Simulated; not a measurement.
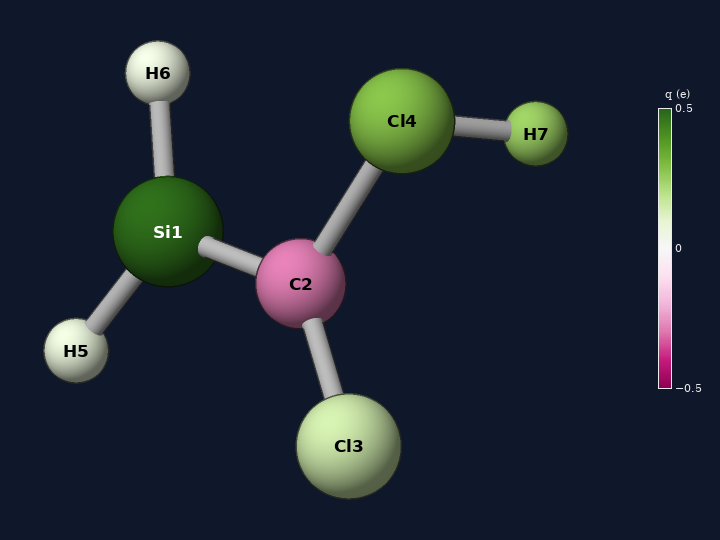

Atoms are coloured by their Mulliken charges. Charge +1, singlet. The geometry was computed by an optimisation with PBE-D4/def2-SVP. No frequency run is at hand to confirm it as a minimum. Level of theory: RKS PBE-D4/def2-SVP.

### Which atom carries the highest charge (most positive or least negative)?

Si1 (0.48 e).

### And the lowest?

C2 (−0.29 e).

Give the Mulliken charges atom by atom.

```json
{"atom": "Si1", "value (e)": "0.48"}
{"atom": "C2", "value (e)": "−0.29"}
{"atom": "Cl3", "value (e)": "0.15"}
{"atom": "Cl4", "value (e)": "0.29"}
{"atom": "H5", "value (e)": "0.07"}
{"atom": "H6", "value (e)": "0.06"}
{"atom": "H7", "value (e)": "0.25"}
```

Mulliken values depend strongly on the basis set and can even reverse the polarity of a bond.

A run of the calculation behind this (7 atoms in its input) took 22 s of wall time on 2 threads of Arm Neoverse V2. The host was shared, so the time is rough. The program was a development build.
